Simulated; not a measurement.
Cl$_{3}$GeH···H$_{2}$O

The calculation's input:

```
crystal:
  periodic: [false, false, false]
  atoms:
    - { symbol: Ge, position_ang: [-0.4173, 0.5239, -0.3516] }
    - { symbol: H, position_ang: [-0.6927, -1.4227, -0.0171] }
    - { symbol: Cl, position_ang: [-1.4682, 0.3656, -2.2439] }
    - { symbol: Cl, position_ang: [-1.6723, 1.2758, 1.1976] }
    - { symbol: Cl, position_ang: [1.0513, 2.0203, -0.7934] }
    - { symbol: H, position_ang: [0.1696, -1.536, 0.4377] }
    - { symbol: O, position_ang: [1.0847, -0.6697, 0.6718] }
    - { symbol: H, position_ang: [1.9449, -0.5572, 1.0989] }
basis:
  gaussian: { orbitals: def2-SVP }
hamiltonian:
  xc: b3lyp
  dispersion: d4
relax:
  f_tol: 0.15
  max_steps: 25
  restrain:
    - { distance: [0, 6], at: 3.16, k: 30.0 }
    - { distance: [5, 1], at: 1.92, k: 30.0 }
    - { distance: [0, 1], at: 1.51, k: 30.0 }
    - { distance: [5, 6], at: 0.97, k: 30.0 }
output:
  orbitals: {}
```

Run with:

```sh
dft run input.yaml --threads 2 --pin off --max-ram 3072MiB --backend cpu --events-out ev --progress --plain --runs-dir out
```

The fields are those of the run's last geometry, not of the input's.

These are results of RKS B3LYP-D4/def2-SVP, not measurements.

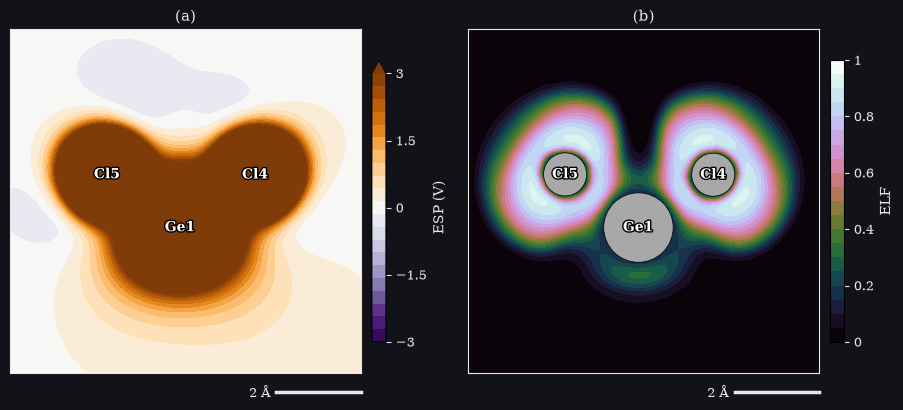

Figure 1. (a) electrostatic potential; (b) ELF on the plane of atoms Cl4, Ge1 and Cl5. Grey discs cover the atomic cores in the ELF map.

Read the bonding off the picture.

Answer. The section cuts through Ge and Cl sites.
Ge–Cl (2.14 Å): the ELF peaks at about 0.85 in the valence shell of Cl, 0.8 Å from its nucleus, and is about 0.65 at the midpoint.
The ELF also peaks beside Cl5 and Cl4, away from the bonds: lone-pair regions.
Outside the dense part of the complex the potential is most negative (−0.3 V) near Cl5.

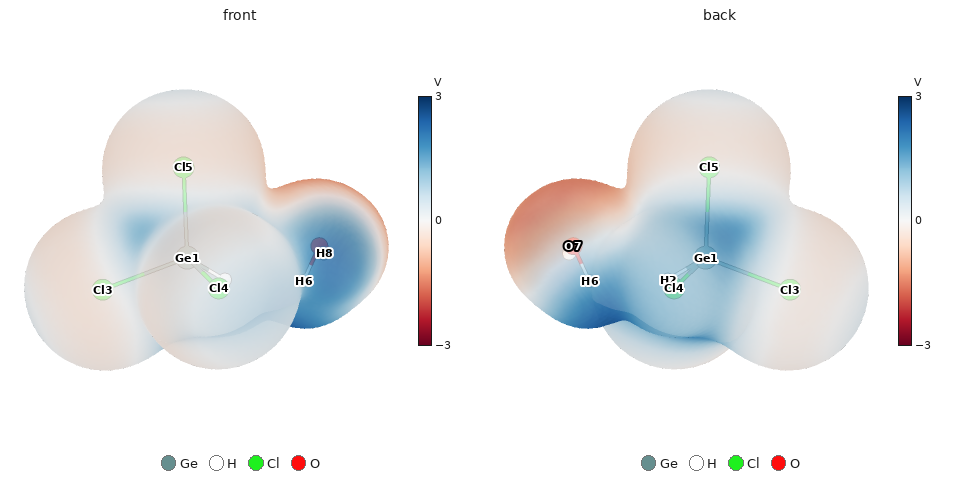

Figure 2. The molecular electrostatic potential painted on the density surface at 0.002 e/bohr³, seen from the front and from behind; red is negative and blue positive.

Which sites attract a positive test charge, and which a negative one?

Answer. A positive charge is drawn to the negative regions and a negative charge to the positive ones. The most negative region (about −1.5 V) lies over O7, the most positive (about +2.5 V) over H6. Cl3 shows a σ-hole: about +0.2 V at the tip opposite its bond, against about −0.2 V on its flanks. Cl5 shows a σ-hole: about +0.2 V at the tip opposite its bond, against about −0.3 V on its flanks. O7 is a likely acceptor of a hydrogen bond.

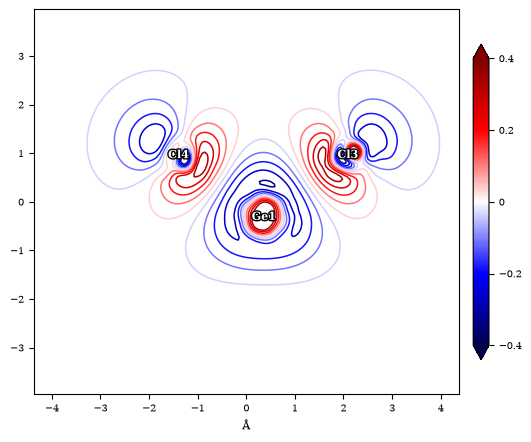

Figure 3. The LUMO on the plane of atoms Cl3, Ge1 and Cl4 (values in Å⁻³ᐟ²; the overall sign is arbitrary).

Describe this orbital and give its energy.

Answer. It lies mainly on Ge1 (about 35 %), Cl5 (about 20 %), Cl3 (about 15 %), Cl4 (about 15 %) and H2 (about 10 %). Its energy is −1.76 eV.

The B3LYP-D4/def2-SVP relaxation behind this (8 atoms in its input) took 79 s on 2 threads of Arm Neoverse V1, with a peak memory of 0.32 GiB. The host was shared, so the time is rough. The program was a development build.
